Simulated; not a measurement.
# Simulated STM of 2 layers of PbTe on Mo(100), part 2 of 3

Wanted: filled- and empty-state images of 2 layers of PbTe on Mo(100).

Plane-wave DFT, PBE-D3(BJ), built-in PAW (the session's first sound run).

So far, work function, upper face (eV): step 2 (relaxing the slab) 3.73.

## Step 3: Band densities for the images

This step: plane-wave DFT, PBE-D3(BJ), built-in PAW; Tersoff-Hamann images.

In the Tersoff-Hamann model the current follows the density of the states between the Fermi level and the bias, at the tip's place. That density is a faint tail, so the mesh is dense, empty bands are added and converged tightly, and narrow windows give the spectrum.

File input.yaml:

```yaml
crystal:
  lattice:
    - [4.56790981, 0.0, 0.0]
    - [0.0, 4.56790981, 0.0]
    - [0.0, 0.0, 27.555]
  atoms:
    - { symbol: Mo, position: [0.0, 0.5, 0.3084739612] }
    - { symbol: Mo, position: [0.5, 0.0, 0.3084739612] }
    - { symbol: Mo, position: [0.0, 0.0, 0.3656323716] }
    - { symbol: Mo, position: [0.5, 0.5, 0.3656323716] }
    - { symbol: Mo, position: [0.0, 0.5, 0.4232530683] }
    - { symbol: Mo, position: [0.5, 0.0, 0.4232530683] }
    - { symbol: Mo, position: [0.0, 0.0, 0.4746591604] }
    - { symbol: Mo, position: [0.5, 0.5, 0.4701118556] }
    - { symbol: Pb, position: [0.5, 0.5, 0.5724991757] }
    - { symbol: Te, position: [0.0, 0.0, 0.5758902027] }
    - { symbol: Pb, position: [0.0, 0.0, 0.6903183749] }
    - { symbol: Te, position: [0.5, 0.5, 0.6840420652] }
kpoints:
  mp_grid: { grid: [14, 14, 1] }
hamiltonian:
  xc: pbe
  dispersion: d3bj
scf:
  occupations: { method: fermi_dirac, width: 0.05 }
  convergence: { dr2_threshold: 1.0e-09 }
  n_extra_bands: 25
efield:
  axis: 3
  dipole_correction: true
  ramp_position: 0.97
  ramp_width: 0.06
output:
  band_densities:
    - { e_range: [-0.2, 0] }
    - { e_range: [-0.7, 0] }
    - { e_range: [-1.5, 0] }
    - { e_range: [0, 0.2] }
    - { e_range: [0, 0.7] }
    - { e_range: [0, 1.5] }
    - { e_range: [-2.0, -1.8] }
    - { e_range: [-1.8, -1.6] }
    - { e_range: [-1.6, -1.4] }
    - { e_range: [-1.4, -1.2] }
    - { e_range: [-1.2, -1.0] }
    - { e_range: [-1.0, -0.8] }
    - { e_range: [-0.8, -0.6] }
    - { e_range: [-0.6, -0.4] }
    - { e_range: [-0.4, -0.2] }
    - { e_range: [0.2, 0.4] }
    - { e_range: [0.4, 0.6] }
    - { e_range: [0.6, 0.8] }
    - { e_range: [0.8, 1.0] }
    - { e_range: [1.0, 1.2] }
    - { e_range: [1.2, 1.4] }
    - { e_range: [1.4, 1.6] }
    - { e_range: [1.6, 1.8] }
    - { e_range: [1.8, 2.0] }
  band_residual_tolerance: 0.0001
  dos: { projected: true, e_range: [-5, 4] }
  write_potential: true
  write_density: true
  volumetric_format: npy
```

The run is started by

```bash
$ dft run input.yaml --threads 4 --pin off --max-ram 6144MiB --backend cpu --events-out ev --progress --plain --runs-dir out
```

Numbers of over 12 decimals in the logs are rounded to 6 here.

Log:

```text
[...]
Crystal: 12 atoms, lattice volume = 574.957 Å³
Basis set: ecut = 420 eV, 11253 PW (Γ)
Bands: 111, of which v1, the nominal top of the filled ones, is band 86 counted from 1 (85 counted from 0)
Symmetry: 8 space group operations
[...]
k-points: 36 of 196
[...]
SCF iter   1: F=—  HF=-77419.910239 eV  |F-HF|=—  |Δ(HF+E_count)|=         —  Δρ=7.67e-3  dr2=2.54e0  ethr=1.77e-3  p=0.068 e·Å  D=2.12e-2 V/Å  ΔV_dip=-0.59 eV  dr2_dipole=3.97e-3  V_vac-E_F(+/−)=3.52/4.11 eV  ⟨swp⟩=7.9  Hψ=18051  notcnv=0  defer=98
[...]
SCF iter  12: F=-77419.790288 eV  HF=-77419.790288 eV  |F-HF|=2.18e-10  |Δ(HF+E_count)|=  7.86e-10  Δρ=1.19e-7  dr2=1.45e-10  ethr=1.00e-12  p=0.008 e·Å  D=2.55e-3 V/Å  ΔV_dip=-0.07 eV  dr2_dipole=2.21e-13  V_vac-E_F(+/−)=3.71/3.78 eV  ⟨swp⟩=14.9  Hψ=15230  notcnv=0
SCF 1 converged in 12 iterations: F = -77419.790288 eV  dr2 = 1.45e-10
[...]
NSCF: frozen V_eff on 17 k-points
efield: sawtooth ramp at fractional position 0.9700 (kept from the solve that this one continues, or follows in the run), width 0.0600; the density the first Hamiltonian is built on has a dipole p = 0.008 e·Å; the dipole correction subtracts the counter field D = 2.55e-3 V/Å, which shifts the + side's vacuum level by -0.07 eV against the − side's; the planar-averaged density in the ramp window peaks in size at 3.6e-6 e/Å³
[...]
SCF converged after 12 iterations
Free energy (F): -77419.790288 eV
[...]
Internal energy: -77419.692930 eV  (E = F + TS)
E sigma→0 (E₀):  -77419.741609 eV
Entropy (-TS):   -0.097358 eV (-8.113 meV/atom)
Fermi energy:    4.691489 eV
Dipole field:    D = 0.002553 V/Å  (p = 0.008111 e·Å, saw-weighted, corrected)
Work function:   Φ+ = 3.7145 eV   Φ− = 3.7849 eV
[...]
--- Band table (eV; the first three rows and the last of 36) ---
  k-point 0: bands = [... 82 lower, 4.2701, 4.2701, 4.5174, 4.7121, 5.0309, 5.3623, 5.3623, 6.1424, ... 21 higher]
  k-point 1: bands = [... 82 lower, 4.2738, 4.2869, 4.5433, 4.6878, 4.9418, 5.3884, 5.5706, 5.9335, ... 21 higher]
  k-point 2: bands = [... 82 lower, 4.3054, 4.4030, 4.4675, 4.7402, 4.9816, 5.4691, 5.5469, 5.7895, ... 21 higher]
  k-point 35: bands = [... 82 lower, 4.5279, 4.5328, 4.5803, 4.5803, 5.2158, 5.4402, 5.7341, 5.7341, ... 21 higher]
--- Band densities, each state counted as filled ---
  window                                       electrons  max residual (eV)  cut levels
  e_range: [-0.2, 0]                            2.132653             3.7e-6           0
  e_range: [-0.7, 0]                           10.775510             3.7e-6           0
  e_range: [-1.5, 0]                           18.336735             3.7e-6           0
  e_range: [0, 0.2]                             1.908163             2.1e-5           0
  e_range: [0, 0.7]                             6.071429             4.6e-5           0
  e_range: [0, 1.5]                            18.040816             4.6e-5           0
  e_range: [-2, -1.8]                           2.714286             2.3e-6           0
  e_range: [-1.8, -1.6]                         2.091837             2.2e-6           0
  e_range: [-1.6, -1.4]                         2.836735             2.2e-6           0
  e_range: [-1.4, -1.2]                         2.061224             2.3e-6           0
  e_range: [-1.2, -1]                           1.989796             2.3e-6           0
  e_range: [-1, -0.8]                           1.663265             2.7e-6           0
  e_range: [-0.8, -0.6]                         1.765306             2.7e-6           0
  e_range: [-0.6, -0.4]                         3.826531             2.7e-6           0
  e_range: [-0.4, -0.2]                         3.755102             2.7e-6           0
  e_range: [0.2, 0.4]                           1.540816             4.6e-5           0
  e_range: [0.4, 0.6]                           1.826531             4.2e-5           0
  e_range: [0.6, 0.8]                           1.908163             3.4e-5           0
  e_range: [0.8, 1]                             2.510204             3.3e-5           0
  e_range: [1, 1.2]                             2.673469             3.5e-5           0
  e_range: [1.2, 1.4]                           3.346939             3.5e-5           0
  e_range: [1.4, 1.6]                           4.112245             3.5e-5           0
  e_range: [1.6, 1.8]                           2.673469             2.5e-5           0
  e_range: [1.8, 2]                             3.908163             3.4e-5           0
```

It took 2.2 min on 4 threads of Arm Neoverse V2, shared host; peak memory 3 GiB; 8.8 min of CPU time.

In the SCF lines HF is the Harris–Foulkes energy and dr2 the Hartree energy of the density residual, in eV; the loop may stop once dr2 is under the threshold and the program's other checks hold. Hψ counts applications of the Hamiltonian.

Numbers from this step:

* energy at zero smearing: -77419.7416 eV
* work function, upper face: 3.715 eV
* work function, lower face: 3.785 eV
* dipole along the normal: 0.008111 e·Å
* decay constant at -0.2 V: 0.9439 Å⁻¹
* decay constant at -0.7 V: 0.9930 Å⁻¹
* decay constant at -1.5 V: 1.013 Å⁻¹
* decay constant at +0.2 V: 0.9506 Å⁻¹
* decay constant at +0.7 V: 0.9596 Å⁻¹
* decay constant at +1.5 V: 0.9544 Å⁻¹
* step between the vacuum levels: -0.07035 eV

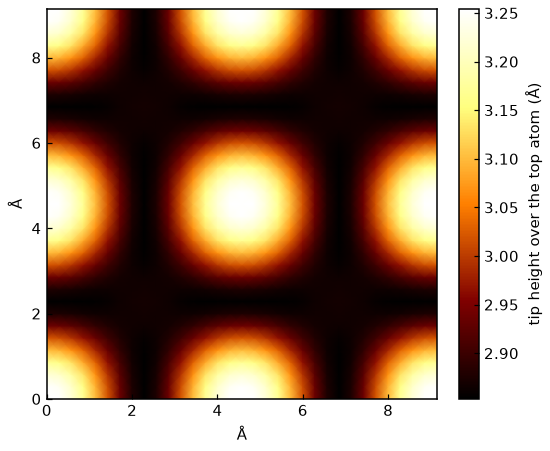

Tip height over the top atom over a1 and a2. Constant current at the density 1.890e-04 e/Å^3, sample bias +0.2 V. The cell is repeated, with its origin at the lower left corner.

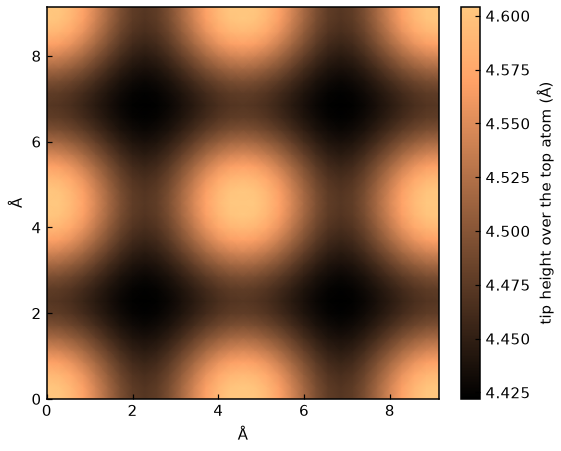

Tip height over the top atom over a1 and a2. Constant current at the density 1.138e-05 e/Å^3, sample bias +0.2 V. The cell is repeated, with its origin at the lower left corner.

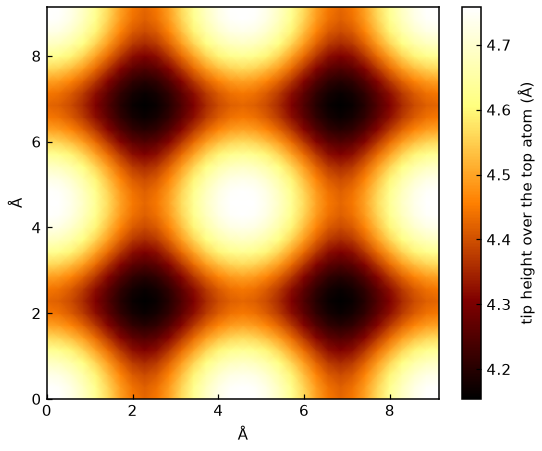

Tip height over the top atom over a1 and a2. Constant current at the density 1.014e-04 e/Å^3, sample bias +1.5 V. The cell is repeated, with its origin at the lower left corner.

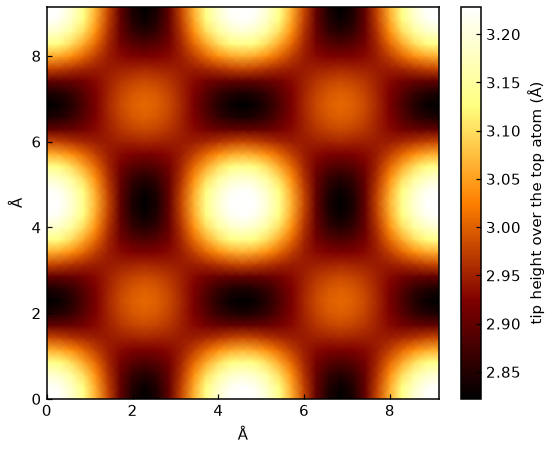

Tip height over the top atom over a1 and a2. Constant current at the density 3.931e-04 e/Å^3, sample bias -1.5 V. The cell is repeated, with its origin at the lower left corner.

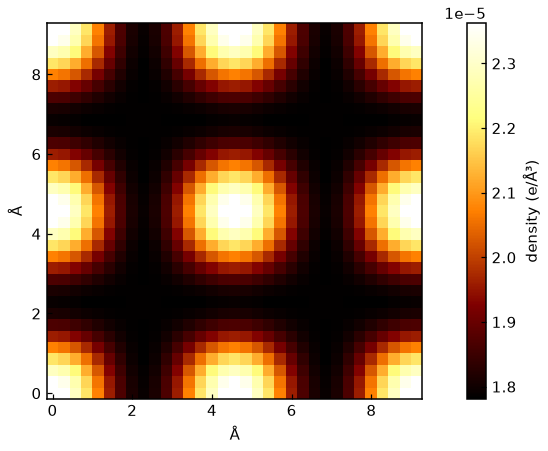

Density over a1 and a2. Constant height 4.5 Å over the top atom, sample bias -1.5 V. The cell is repeated, with its origin at the lower left corner.

Local density of states 4 A over the top atom against energy, zero at the Fermi level; values in e/(Å³ eV):

```csv
energy (eV),mean over the cell,over Pb (atom 11),over Te (atom 12)
-1.90,8.4e-6,4.4e-6,1.9e-5
-1.70,5.6e-6,3.6e-6,1.0e-5
-1.50,2.0e-5,1.2e-5,3.5e-5
-1.30,7.4e-6,1.2e-5,8.8e-6
-1.10,6.8e-6,8.4e-6,9.6e-6
-0.90,4.9e-6,5.8e-6,6.4e-6
-0.70,7.3e-6,8.0e-6,1.1e-5
-0.50,4.3e-5,5.3e-5,4.6e-5
-0.30,9.6e-5,1.3e-4,7.9e-5
-0.10,9.9e-5,1.4e-4,8.1e-5
0.10,1.5e-4,2.0e-4,1.3e-4
0.30,5.2e-5,6.0e-5,6.2e-5
0.50,1.1e-4,1.3e-4,1.1e-4
0.70,1.6e-4,2.8e-4,9.3e-5
0.90,1.9e-4,3.6e-4,7.7e-5
1.10,2.4e-4,5.0e-4,7.7e-5
1.30,2.8e-4,6.4e-4,8.9e-5
1.50,3.3e-4,6.8e-4,1.4e-4
1.70,1.2e-4,1.8e-4,8.6e-5
1.90,1.8e-4,2.7e-4,1.5e-4
```

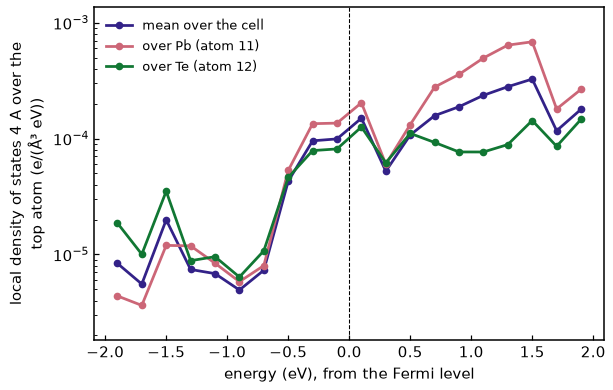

Local density of states 4 A over the top atom against energy.

States from 0 to 0.7 eV. The planar mean of the window's density by height over the top atom:

| height over the top atom (Å) | planar mean of the window's density (e/Å³) |
| --- | --- |
| 1.50 | 0.00486 |
| 1.75 | 0.00356 |
| 2.00 | 0.00248 |
| 2.25 | 0.00167 |
| 2.50 | 0.00111 |
| 2.75 | 7.2e-4 |
| 3.00 | 4.6e-4 |
| 3.25 | 2.9e-4 |
| 3.50 | 1.9e-4 |
| 3.75 | 1.2e-4 |
| 4.00 | 7.2e-5 |
| 4.25 | 4.4e-5 |
| 4.50 | 2.7e-5 |
| 4.75 | 1.6e-5 |
| 5.00 | 1.0e-5 |
| 5.25 | 6.0e-6 |
| 5.50 | 3.6e-6 |
| 5.75 | 2.2e-6 |
| 6.00 | 1.3e-6 |
| 6.25 | 7.9e-7 |
| 6.50 | 4.7e-7 |
| 6.75 | 2.8e-7 |
| 7.00 | 1.7e-7 |

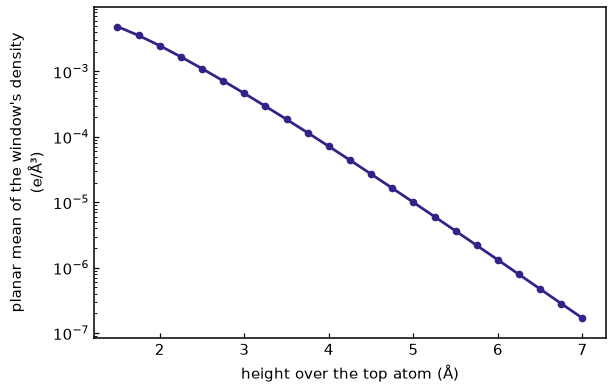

Planar mean of the window's density against height over the top atom.

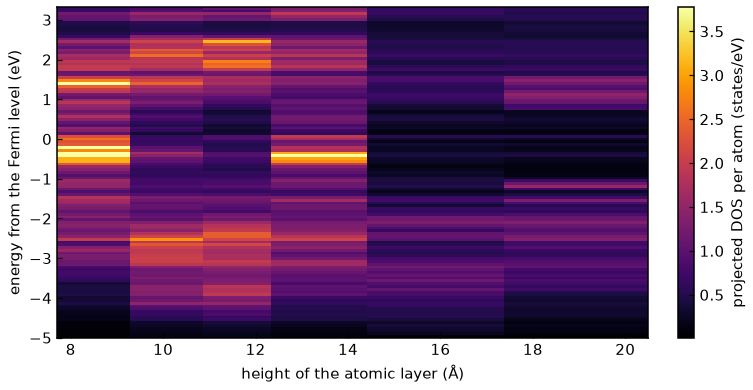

Projected DOS per atom over height of the atomic layer and energy from the Fermi level. Layers: Mo2 Mo2 Mo2 Mo2 TePb TePb from below.

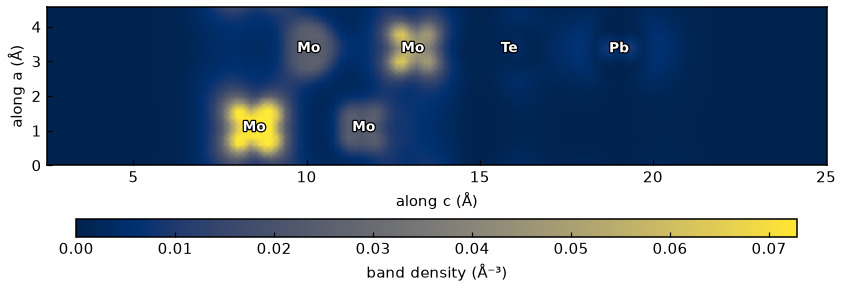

Band density in the ca plane at fractional y = 0.000, with atoms of Mo and Te and Pb within 0.2 Å of it. The map starts off the cell's origin, so that atoms lie inside it. The far vacuum is left out of the map.

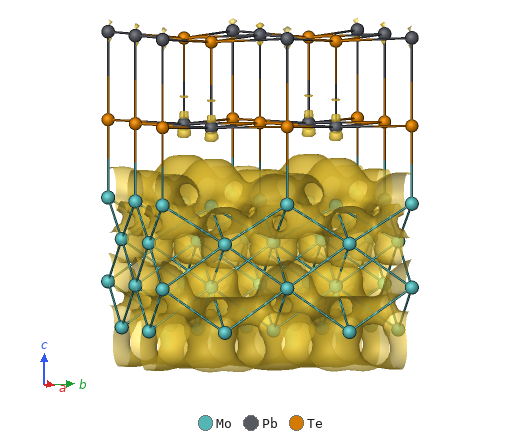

Surface of band density = 0.0078 Å⁻³, which holds about 70 % of the integral of its size. 2×2×1 cells are drawn.

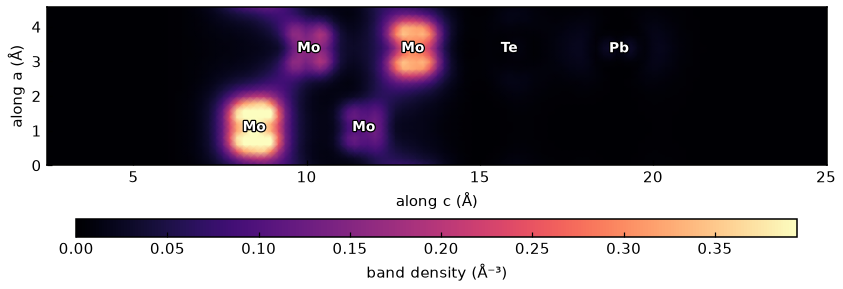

Band density in the ca plane at fractional y = 0.000, with atoms of Mo and Te and Pb within 0.2 Å of it. The map starts off the cell's origin, so that atoms lie inside it. The far vacuum is left out of the map.

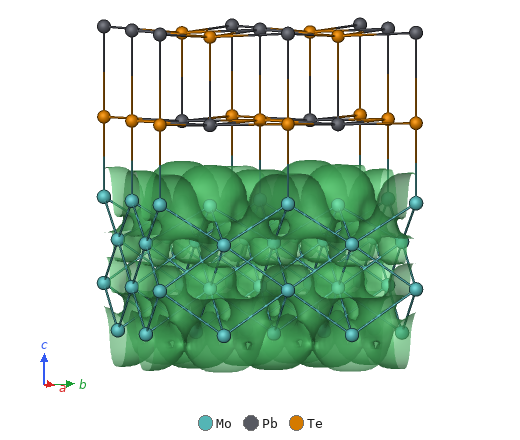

Surface of band density = 0.045 Å⁻³, which holds about 70 % of the integral of its size. 2×2×1 cells are drawn.

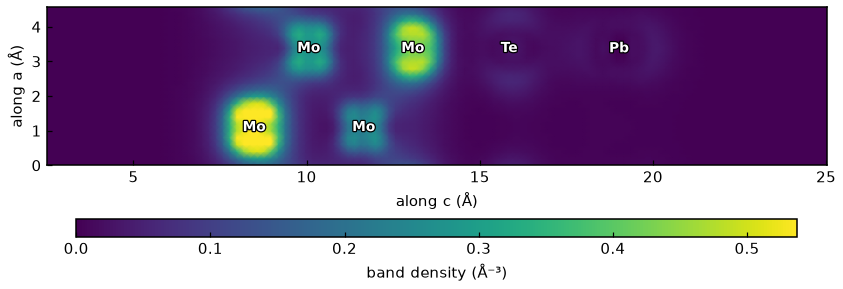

Band density in the ca plane at fractional y = 0.000, with atoms of Mo and Te and Pb within 0.2 Å of it. The map starts off the cell's origin, so that atoms lie inside it. The far vacuum is left out of the map.

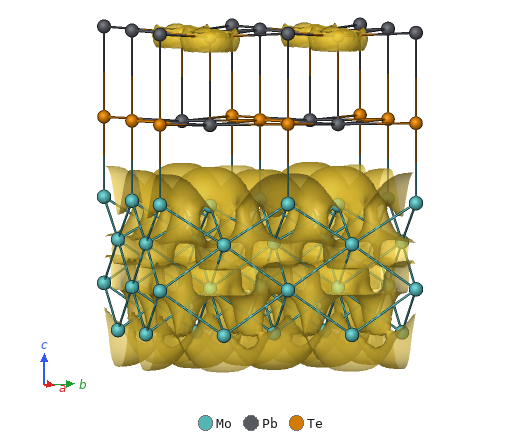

Surface of band density = 0.063 Å⁻³, which holds about 70 % of the integral of its size. 2×2×1 cells are drawn.

By hand: a state at energy E under a flat barrier decays with κ = 0.512 √(barrier in eV) Å⁻¹. For the window at +0.2 V the mean barrier is 3.71 − (+0.10) = 3.61 eV, so κ = 0.97 Å⁻¹ for states at the zone centre; the fit gives 0.95 Å⁻¹. It is smaller, as where the barrier has not reached its full height so near the surface.

Over the biases and setpoints the corrugation runs from 0.14 to 0.77 Å.

(Continued in part 3 of 3.)

[Logs are printed without paths, hosts, clocks, repeated set-up lines and the standing remarks that a program may print on its own settings, such as how far it seeks lower states.]

[Hosts, paths, dates, database ids (printed as entryN), source tags and the programs' standing remarks are cut or masked in the printed files.]
